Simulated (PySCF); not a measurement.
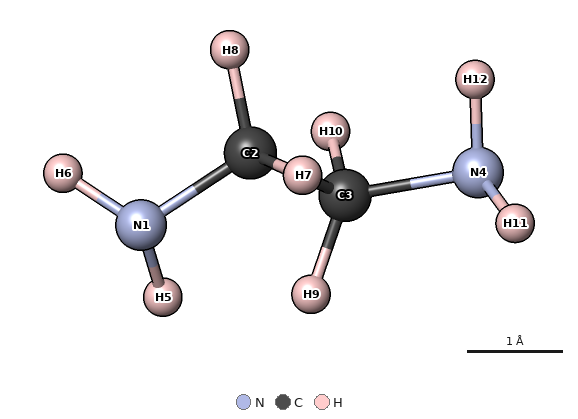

**Figure 1.** The input geometry (ball-and-stick view, seen at a tilt; atoms are numbered from 1 in the order of the input). Bond lengths as drawn: C–C 1.62 Å, C–H 1.08 to 1.11 Å, C–N 1.38 to 1.46 Å and H–N 0.99 to 1.06 Å.

# C$_{2}$H$_{8}$N$_{2}$: excited-state calculation

- system: C$_{2}$H$_{8}$N$_{2}$ (ethylenediamine), SMILES NCCN
- method: TDDFT PBE0/def2-SVPD, vertical, gas phase, core orbitals frozen in the response (PySCF 2.14.0)

The geometry comes from this level: GFN2-xTB, MD frame at 1000 fs, 600 K. It belongs to a series of runs on one base structure; here: MD frame at 1000 fs, 600 K.

## The program's output
```
coarse grid: 9256 points
cycle   1  E = -190.0723781050  dE =  2.853e-01  |g| = 4.239e-01  |ddm| = 4.708e+00
cycle   2  E = -190.0510480375  dE =  2.133e-02  |g| = 5.400e-01  |ddm| = 4.116e+00
cycle   3  E = -190.1168805334  dE = -6.583e-02  |g| = 3.746e-02  |ddm| = 2.403e+00
cycle   4  E = -190.1171333048  dE = -2.528e-04  |g| = 1.537e-02  |ddm| = 7.715e-02
cycle   5  E = -190.1171848821  dE = -5.158e-05  |g| = 4.507e-03  |ddm| = 3.192e-02
cycle   6  E = -190.1171896432  dE = -4.761e-06  |g| = 7.001e-04  |ddm| = 1.242e-02
final grid: 87376 points
cycle   7  E = -190.1349949875  dE = -3.147e-05  |g| = 7.478e-03  |ddm| = 1.109e-01
cycle   8  E = -190.1349884953  dE =  6.492e-06  |g| = 9.288e-03  |ddm| = 5.735e-02
cycle   9  E = -190.1350085566  dE = -2.006e-05  |g| = 4.901e-04  |ddm| = 2.988e-02
cycle  10  E = -190.1350086027  dE = -4.601e-08  |g| = 2.020e-04  |ddm| = 1.405e-03
cycle  11  E = -190.1350086118  dE = -9.153e-09  |g| = 2.610e-05  |ddm| = 4.816e-04
cycle  12  E = -190.1350086120  dE = -1.681e-10  |g| = 5.372e-06  |ddm| = 1.065e-04
```

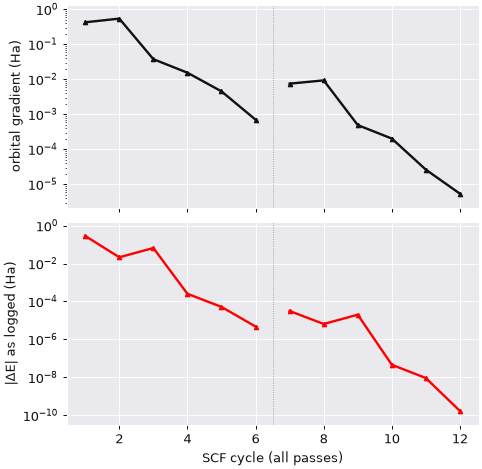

**Figure 2.** Convergence of the self-consistent field: orbital gradient and size of the energy change against the SCF cycle. The dotted line marks the change from a coarse to the final integration grid. The first 6 cycles use a coarse grid, the final grid takes over at cycle 7, and the field converges after 12 cycles in all.

```
converged SCF energy = -190.1350086120

Static polarisability (au): isotropic 46.046, principal 40.935 44.076 53.128

Singlet excitations
state   eV       nm        f      main configurations
  1   5.6671    218.8   0.00184   H->L 0.96
  2   6.0140    206.2   0.03595   H->L+1 0.87, H-1->L 0.10
  3   6.4824    191.3   0.00610   H->L+2 0.64, H-1->L 0.28
  4   6.7583    183.5   0.00843   H-1->L 0.58, H->L+2 0.30
  5   6.9533    178.3   0.01808   H-1->L+1 0.57, H->L+3 0.36
```

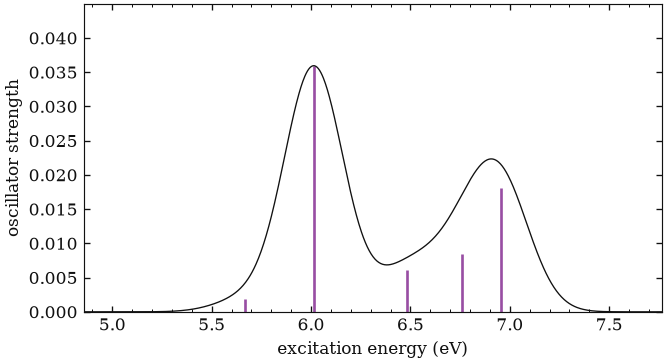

**Figure 3.** Computed excitations as sticks (degenerate states added up, dark ones marked on the axis), with a Gaussian envelope of 0.35 eV full width at half maximum, scaled to the tallest. Of the 5 states the lowest lies at 5.67 eV (f = 0.002); the strongest line is at 6.01 eV, or 206 nm (f = 0.036).

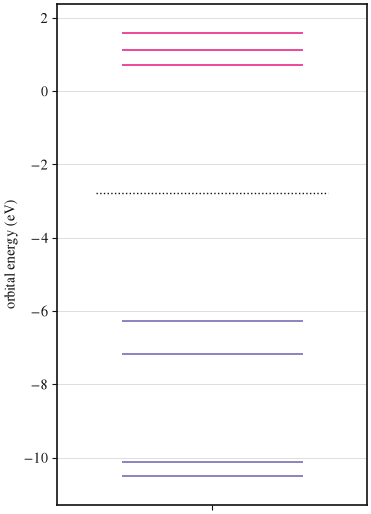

**Figure 4.** Orbital energies near the frontier; the dotted line parts filled from empty levels, and levels within 0.02 eV of each other stand side by side. Highest filled −6.26 eV, lowest empty 0.70 eV, 6.96 eV apart.

This output came from the following input.

## Input file
```
{"job": {"kind": "uv", "xc": "PBE0", "basis": "def2-SVPD", "nstates": 5, "ntriplets": 0}, "charge": 0, "multiplicity": 1}
N     -0.211500     0.321300     2.311500
C     -0.696300    -0.957300     2.133300
C     -0.735300    -1.333800     0.556100
N     -1.785200    -2.303000     0.256900
H     -0.184300     0.705900     1.320300
H      0.660300     0.341700     2.812200
H     -1.739900    -0.976500     2.441900
H     -0.184100    -1.692600     2.788800
H     -0.861300    -0.295600     0.207900
H      0.159400    -1.887300     0.326700
H     -2.770900    -2.000700     0.424100
H     -1.503600    -3.047900     0.850700
```

The first line tells a small driver script what to run in PySCF; the rest is the geometry in Å.

Command:
```bash
OMP_NUM_THREADS=1 python <driver script> task.json out
```

## Key numbers

| quantity | value |
| --- | --- |
| outcome | converged |
| total energy | −190.135009 hartree |
| HOMO | −6.26 eV |
| LUMO | 0.71 eV |
| dipole moment | 1.06 D |
| mean polarisability | 46.05 a.u. |
| lowest excitation | 5.67 eV |
| hardware | 1 CPU thread, shared host |
| wall time | 16 s |
| peak memory | 0.58 GiB |

Hardware used: one thread of Arm Neoverse N1. The machine was shared with other jobs.
